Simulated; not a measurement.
## BiB4Sb3 (ordered alloy, started on the zincblende lattice) (R3m): the gap up the ladder of methods

Wanted: a ladder of band gaps for BiB4Sb3 (ordered alloy, started on the zincblende lattice) (R3m), cheapest first.

Program: an electronic-structure code. Level of theory: density functionals, hybrids and G0W0, plane waves, PAW. Results are calculated unless marked as measured.

**1. The starting structure**

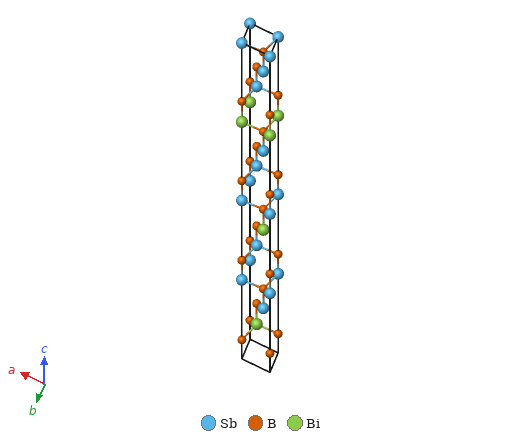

The cell as given, from a free direction (antimony blue, boron orange, bismuth green). This picture shows the conventional cell, with its axes. Bonds to atoms that aren't drawn are left out. Some periodic images of atoms are drawn too.

The structure was relaxed with PBE. The runs that relaxed it are not among those shown. Spin-orbit coupling is left out unless a step names it. The default PAW set here is soft_2. Its files were made with PBE.

**2. PBE on the 8×8×8 mesh**

The cheap functional maps the bands first; the places of the edges decide which points the dearer methods must see.

This step: DFT, PBE, plane waves, PAW.

Input file input.yaml:

```yaml
crystal:
  lattice:
    - [1.8851469111, 1.0883900766, 12.3133977161]
    - [-1.8851469111, 1.0883900766, 12.3133977161]
    - [0.0, -2.1767801532, 12.3133977161]
  atoms:
    - { symbol: Sb, position: [0.0011043835, 0.0011043835, 0.0011043835] }
    - { symbol: B, position: [0.6880629889, 0.6880629889, 0.6880629889] }
    - { symbol: Sb, position: [0.7499044878, 0.7499044878, 0.7499044878] }
    - { symbol: B, position: [0.43682708, 0.43682708, 0.43682708] }
    - { symbol: Sb, position: [0.4987666943, 0.4987666943, 0.4987666943] }
    - { symbol: B, position: [0.1853083605, 0.1853083605, 0.1853083605] }
    - { symbol: Bi, position: [0.2502337588, 0.2502337588, 0.2502337588] }
    - { symbol: B, position: [0.9397922462, 0.9397922462, 0.9397922462] }
kpoints:
  mp_grid: { grid: [8, 8, 8] }
  band_path:
    path:
      - [[0.0, 0.0, 0.0], [-0.5, -0.5, -0.5], [-0.5, -0.171875, -0.828125]]
      - [[-0.171875, 0.171875, -0.5], [0.0, 0.0, -0.5], [0.0, 0.0, 0.0], [0.0, 0.3359375, -0.3359375]]
      - [[-0.3359375, 0.0, -0.6640625], [-0.5, 0.0, -0.5], [0.0, 0.0, 0.0]]
    npoints: 10
hamiltonian:
  xc: pbe
scf:
  occupations: { method: fermi_dirac, width: 0.02 }
  n_extra_bands: 6
output:
  eigenvalues: true
  write_density: true
  write_potential: true
  elf: true
  volumetric_format: npy
```

Command:

```bash
dft run input.yaml --threads 8 --pin off --max-ram 13824MiB --backend cpu --events-out ev --progress --plain --runs-dir out
```

Numbers of over 12 decimals in the logs are rounded to 6 here.

What it wrote:

```text
basis.fft_grid_basis auto: the FFT boxes are laid along the combinations [[1, -1, 0], [0, 1, 0], [0, -1, 1]] of the cell's own vectors, 3.770, 12.504 and 3.770 Å long. The dense box has 27×90×27 points. Along the cell's own vectors, as sized, it would have 90×90×90, 11.11 times as many. Of the 6 symmetry operations that the crystal satisfies within crystal.symmetry.tolerance (time reversal apart; of a slab, those tha [...]
scf.n_extra_bands = 6 over 36 filled bands (N_el = 72.0): the run solves 42 bands
Engine: dft, aarch64-unknown-linux-gnu
Pseudopotentials: kind: paw
Pseudopotential: Sb, paw, valence charge 15, recommended cutoff 420 eV (normal), Sb.paw
Pseudopotential: B, paw, valence charge 3, recommended cutoff 420 eV (normal), B.paw
Pseudopotential: Bi, paw, valence charge 15, recommended cutoff 420 eV (normal), Bi.paw
Functional definition: PBE
  parameter kappa = 0.804
  parameter beta = 0.066725
  exchange = pbe_x(kappa = kappa, mu = beta*pi^2/3)
  correlation = pbe_c(beta = beta)
Crystal: 8 atoms, lattice volume = 151.586 Å³
Basis set: ecut = 420 eV, 2981 PW (Γ), FFT grids on a1−a2, a2, −a2+a3
Bands: 42, of which v1, the nominal top of the filled ones, is band 36 counted from 1 (35 counted from 0)
Symmetry: 6 space group operations
Space group: R3m (ITA 160), of the structure as read, at distance tolerance 5.3e-5 Å
k-points: 65 of 512 (time reversal used)
Non-local potential: Sb, projectors of the file, l = 0: 2, l = 1: 2, l = 2: 2, l = 3: 2
Non-local potential: B, projectors of the file, l = 0: 2, l = 1: 2, l = 2: 1
Non-local potential: Bi, projectors of the file, l = 0: 2, l = 1: 2, l = 2: 2, l = 3: 2
PAW form: soft (Blöchl's): semilocal exchange-correlation on the pseudo side does not see the compensation charge
PAW one-centre angular grid: Sb, 590 points (default); XC on 64 Gauss nodes
PAW one-centre angular grid: B, 110 points (default); XC on 64 Gauss nodes
PAW one-centre angular grid: Bi, 590 points (default); XC on 64 Gauss nodes
Initial density: superposition of atomic densities (neutral atoms: chi_scale 0, normalization atom), corrected by the library's trained network
Initial wavefunctions: pseudopotential atomic-orbital guess
Functional: x = pbe(κ = 0.804, μ = 0.219515), c = pbe(β = 0.066725)
SCF iter   1: F=—  HF=-32469.832297 eV  |F-HF|=—  |Δ(HF+E_count)|=         —  Δρ=2.38e-3  dr2=1.39e-2  ethr=1.77e-3  ⟨swp⟩=7.5  Hψ=11482  notcnv=0  defer=1
preconditioner: auto → Resta (q_TF=auto, 2.410 Å⁻¹)  ε∞=5.1  [insulator: Δε(μ)=0.659 eV  Ē_g=8.436 eV  σ=0.020 eV  W_gap=1.00  n_scr=44 (ndim 8)  ℏωp=17.1 eV  f_vac=0.007  D(μ)=0.00/eV (n_scr^D=0)  ε∞_Penn≈5.1]
SCF iter   2: F=—  HF=-32469.828374 eV  |F-HF|=—  |Δ(HF+E_count)|=   3.92e-3  Δρ=1.03e-3  dr2=2.35e-3  ethr=1.93e-5  ⟨swp⟩=2.3  Hψ=5914  notcnv=0  defer=95
SCF iter   3: F=—  HF=-32469.828783 eV  |F-HF|=—  |Δ(HF+E_count)|=   4.10e-4  Δρ=5.27e-4  dr2=6.74e-4  ethr=3.26e-6  ⟨swp⟩=2.5  Hψ=3371  notcnv=0  defer=95
SCF iter   4: F=—  HF=-32469.829159 eV  |F-HF|=—  |Δ(HF+E_count)|=   3.76e-4  Δρ=1.51e-4  dr2=5.96e-5  ethr=9.37e-7  ⟨swp⟩=2.0  Hψ=3565  notcnv=0  defer=95
SCF iter   5: F=—  HF=-32469.829228 eV  |F-HF|=—  |Δ(HF+E_count)|=   6.92e-5  Δρ=3.83e-5  dr2=3.15e-6  ethr=8.28e-8  ⟨swp⟩=2.0  Hψ=3675  notcnv=0  defer=95
SCF iter   6: F=—  HF=-32469.829232 eV  |F-HF|=—  |Δ(HF+E_count)|=   3.80e-6  Δρ=1.25e-5  dr2=6.53e-7  ethr=4.37e-9  ⟨swp⟩=2.0  Hψ=3675  notcnv=0  defer=95
SCF iter   7: F=-32469.829232 eV  HF=-32469.829232 eV  |F-HF|=1.79e-9  |Δ(HF+E_count)|=   2.01e-7  Δρ=3.27e-6  dr2=2.94e-8  ethr=1.39e-10  ⟨swp⟩=6.5  Hψ=8165  notcnv=0
SCF 1 converged in 7 iterations: F = -32469.829232 eV  dr2 = 2.94e-8
[...]
NSCF: frozen V_eff on 73 k-points
SCF converged after 7 iterations
Free energy (F): -32469.829232 eV
Harris-Foulkes:  -32469.829232 eV  (|F-HF|=1.79e-9)
Internal energy: -32469.829232 eV  (E = F + TS)
E sigma→0 (E₀):  -32469.829232 eV
Fermi energy:    10.740103 eV
--- Per-component energies (eV) ---
  E_band       = -549.166408
  E_kinetic    = 1109.643608
  E_local      = -6408.772235  (includes V_loc(G=0)·N_el)
  E_nonlocal   = 1701.459983
  E_hartree    = 2712.962037
  E_xc         = -689.685006
  E_vxc        = -579.325020  (∫ρ·V_xc dr)
  E_paw        = -24714.577135  (= ΣΔE_a)
  E_vpaw       = -1798.096431  (= ΣTr[D̂ρ^β])
  E_aug_tail   = -0.000444  (compensation charges beyond the density's cutoff)
  E_ewald      = -6180.860042
  E_smearing   = -0.000000  (= −TS)
  E_closure    = 0.000000  (closes the sum)
  Σ components = -32469.829232   (vs F -32469.829232, Δ=0.00e0)
--- Band table (eV; the first three rows and the last of 65) ---
  k-point 0: bands = [... 32 lower, 9.4824, 10.3196, 10.4143, 10.4143, 11.6191, 11.9276, 12.0310, 12.3275, ... 2 higher]
  k-point 1: bands = [... 32 lower, 8.8098, 9.4397, 9.9595, 10.0347, 12.3082, 12.5299, 12.6467, 12.8629, ... 2 higher]
  k-point 2: bands = [... 32 lower, 7.8502, 8.9149, 9.2328, 9.3133, 11.5796, 12.2430, 12.3759, 12.9958, ... 2 higher]
  k-point 64: bands = [... 32 lower, 9.8218, 9.8218, 10.1926, 10.1926, 11.7154, 11.7716, 12.3770, 12.4366, ... 2 higher]
```

The job ended after 10 s (8 threads of Arm Neoverse V1, shared host; peak memory 0.87 GiB; 80 s of CPU time).

This step gave:

| Item | Value |
| --- | --- |
| filled bands | 36 |
| gap | 0.6655 eV |
| valence top at | Γ |
| conduction bottom at | F |
| least direct gap | 1.205 eV |

The gap is indirect, with the least direct gap 0.54 eV higher.

**3. PBE+SOC on the 8×8×8 mesh**

Spin-orbit coupling can split or shift the edges; a non-collinear run measures by how much.

This step: DFT, PBE with spin-orbit coupling, plane waves, PAW.

input.yaml, the sections that differ from step 2:

```yaml
kpoints:
  mp_grid: { grid: [8, 8, 8] }
  band_path:
    path:
      - [0.0, 0.0, 0.0]
      - [-0.5, -0.5, -0.5]
      - [-0.5, -0.171875, -0.828125]
      - [-0.171875, 0.171875, -0.5]
      - [0.0, 0.0, -0.5]
      - [0.0, 0.3359375, -0.3359375]
      - [-0.3359375, 0.0, -0.6640625]
      - [-0.5, 0.0, -0.5]
    npoints: 1
scf:
  occupations: { method: fermi_dirac, width: 0.02 }
  n_extra_bands: 12
magnetization:
  noncollinear: true
  spin_orbit: true
output:
  eigenvalues: true
# crystal, hamiltonian: as in step 2
```

What it wrote:

```text
[...]
non-collinear run that drives no moment, with spin-orbit: no starting moment large enough to seed its density (crystal.atoms[].spin), no starting occupations that ask for one, no magnetisation constraint and no magnetic field, so the semilocal B_xc is pinned to zero
Crystal: 8 atoms, lattice volume = 151.586 Å³
Basis set: ecut = 420 eV, 2981 PW (Γ), FFT grids on a1−a3, a2−a3, a3
Bands: 84, of which v1, the nominal top of the filled ones, is band 72 counted from 1 (71 counted from 0)
Symmetry: 6 space group operations + 6 with time reversal
[...]
k-points: 65 of 512 (time reversal used)
Projection manifold: j_resolved (fully-relativistic pseudo-atomic orbitals)
[...]
site 3: m = (+0.0000, +0.0000, +0.0000) μB, |m| = 0.0000 μB  (R = 0.94 Å)
  site 4: m = (+0.0000, +0.0000, +0.0000) μB, |m| = 0.0000 μB  (R = 0.94 Å)
  site 5: m = (+0.0000, +0.0000, +0.0000) μB, |m| = 0.0000 μB  (R = 0.95 Å)
  site 6: m = (+0.0000, +0.0000, +0.0000) μB, |m| = 0.0000 μB  (R = 0.96 Å)
  site 7: m = (+0.0000, +0.0000, +0.0000) μB, |m| = 0.0000 μB  (R = 0.93 Å)
Free energy (F): -32518.762239 eV
[...]
Internal energy: -32518.762238 eV  (E = F + TS)
E sigma→0 (E₀):  -32518.762239 eV
Entropy (-TS):   -0.000000 eV (-0.000 meV/atom)
Fermi energy:    10.816348 eV
[...]
--- Band table (eV; the first three rows and the last of 65) ---
  k-point 0: bands = [... 68 lower, 10.4744, 10.4744, 10.5847, 10.5847, 11.6244, 11.6244, 11.9320, 11.9320, ... 8 higher]
  k-point 1: bands = [... 68 lower, 9.7081, 9.8786, 10.1494, 10.1728, 12.2955, 12.2989, 12.4951, 12.5044, ... 8 higher]
  k-point 2: bands = [... 68 lower, 8.9556, 9.1323, 9.4384, 9.4716, 11.5315, 11.6083, 12.2342, 12.2385, ... 8 higher]
  k-point 64: bands = [... 68 lower, 9.9154, 9.9154, 10.4168, 10.4168, 11.7096, 11.7096, 11.7769, 11.7769, ... 8 higher]
[key lines of the parts left out:]
SCF converged after 9 iterations
Magnetization: |M| = 0.0000 μB,  M = (+0.0000, +0.0000, +0.0000) μB
```

It took 51 s on 8 threads; peak memory 2.9 GiB.

Numbers from this step:

* gap: 0.4909 eV
* valence top at: Γ
* conduction bottom at: F
* least direct gap: 1.040 eV

The gap stands −0.17 eV against PBE.

**4. r2SCAN on the 8×8×8 mesh**

r2SCAN sits between gradient functionals and hybrids in what it does to gaps, at little more than semilocal cost.

This step: DFT, r2SCAN, plane waves, PAW.

Edit input.yaml of step 3 so:

```diff
@@ -28,9 +28,6 @@
 hamiltonian:
-  xc: pbe
+  xc: r2scan
 scf:
-  occupations: { method: fermi_dirac, width: 0.02 }
-  n_extra_bands: 12
-magnetization:
-  noncollinear: true
-  spin_orbit: true
+  occupations: { method: fixed }
+  n_extra_bands: 6
 output:
```

What it wrote:

```text
[...]
Crystal: 8 atoms, lattice volume = 151.586 Å³
Basis set: ecut = 500 eV, 3795 PW (Γ), FFT grids on a1−a3, a2−a3, a3, exchange–correlation on 120×120×384 points (64 copies of the dense FFT grid, shifted against one another)
Bands: 42, of which v1, the nominal top of the filled ones, is band 36 counted from 1 (35 counted from 0)
Symmetry: 6 space group operations
[...]
k-points: 65 of 512 (time reversal used)
[...]
--- Band table (eV; the first three rows and the last of 65) ---
  k-point 0: bands = [... 32 lower, 9.3770, 10.2797, 10.3790, 10.3790, 11.7480, 12.0693, 12.1822, 12.5187, ... 2 higher]
  k-point 1: bands = [... 32 lower, 8.6852, 9.3315, 9.8896, 9.9736, 12.4554, 12.7008, 12.8117, 13.0371, ... 2 higher]
  k-point 2: bands = [... 32 lower, 7.6461, 8.7719, 9.1137, 9.2080, 11.6749, 12.3887, 12.5407, 13.1785, ... 2 higher]
  k-point 64: bands = [... 32 lower, 9.7423, 9.7423, 10.1384, 10.1384, 11.8540, 11.9125, 12.5400, 12.5956, ... 2 higher]
[key lines of the parts left out:]
SCF converged after 7 iterations
Free energy (F): -32531.203199 eV
Fermi energy:    10.378969 eV
```

Elapsed: 11 s, on 8 threads; peak memory 1.1 GiB.

Numbers from this step:

```yaml
gap: 0.7725 eV
valence_top_at: Γ
conduction_bottom_at: F
least_direct_gap: 1.369 eV
```

The gap stands +0.11 eV against PBE.

**5. HSE06 on the 4×4×4 mesh**

HSE06 mixes in a quarter of exact exchange at short range. Exchange couples all pairs of k points, which makes a full band path dear, so levels are read on the mesh and at chosen points.

This step: DFT, HSE06, plane waves, PAW.

Edit input.yaml of step 4 so:

```diff
@@ -15,3 +15,3 @@
 kpoints:
-  mp_grid: { grid: [8, 8, 8] }
+  mp_grid: { grid: [4, 4, 4] }
   band_path:
@@ -28,3 +28,3 @@
 hamiltonian:
-  xc: r2scan
+  xc: hse06
 scf:
```

What it wrote:

```text
[...]
davidson cushion auto → on  (no smearing: the cushion is to keep the highest requested band from converging to the state above it; pin scf.eigensolver.cushion to override)
Crystal: 8 atoms, lattice volume = 151.586 Å³
Basis set: ecut = 420 eV, 2981 PW (Γ), FFT grids on a1−a3, a2−a3, a3
Bands: 42, of which v1, the nominal top of the filled ones, is band 36 counted from 1 (35 counted from 0)
Symmetry: 6 space group operations
[...]
Fermi energy:    10.110721 eV
[...]
--- Band table (eV; the first three rows and the last of 13) ---
  k-point 0: bands = [... 32 lower, 9.0870, 10.0478, 10.1107, 10.1107, 11.9940, 12.3505, 12.4536, 12.8583, ... 2 higher]
  k-point 1: bands = [... 32 lower, 7.2869, 8.4633, 8.8219, 8.9618, 11.8238, 12.5639, 12.7885, 13.4586, ... 2 higher]
  k-point 2: bands = [... 32 lower, 7.0005, 7.1843, 7.7158, 8.0019, 11.5613, 11.8710, 12.6244, 12.9340, ... 2 higher]
  k-point 12: bands = [... 32 lower, 9.4566, 9.4566, 9.8801, 9.8801, 12.0984, 12.1596, 12.8577, 12.9107, ... 2 higher]
[key lines of the parts left out:]
Free energy (F): -32486.806336 eV
```

Run time: 85 s. Hardware: 8 threads; peak memory 3.4 GiB; 10 min of CPU time.

This step gave:

| Quantity | Value |
| --- | --- |
| gap | 1.162 eV |
| valence top at | Γ |
| conduction bottom at | F |
| least direct gap | 1.883 eV |

The gap stands +0.50 eV against PBE.

(Part 1 of 2 ends here.)

[Paths, hosts, dates, memory and timing lines, banners, echoed tables and standing remarks are left out of the program output.]

[Logs are printed without paths, hosts, clocks, repeated set-up lines and the standing remarks that a program may print on its own settings, such as how far it seeks lower states.]

[Runs of the session that timed out or met a known fault of the program may be left out.]

[Cells called generated may have been cut or substituted from an entry of the Crystallography Open Database or the Materials Project.]

[Hosts, paths, dates, database ids (printed as entryN), source tags and the programs' standing remarks are cut or masked in the printed files.]
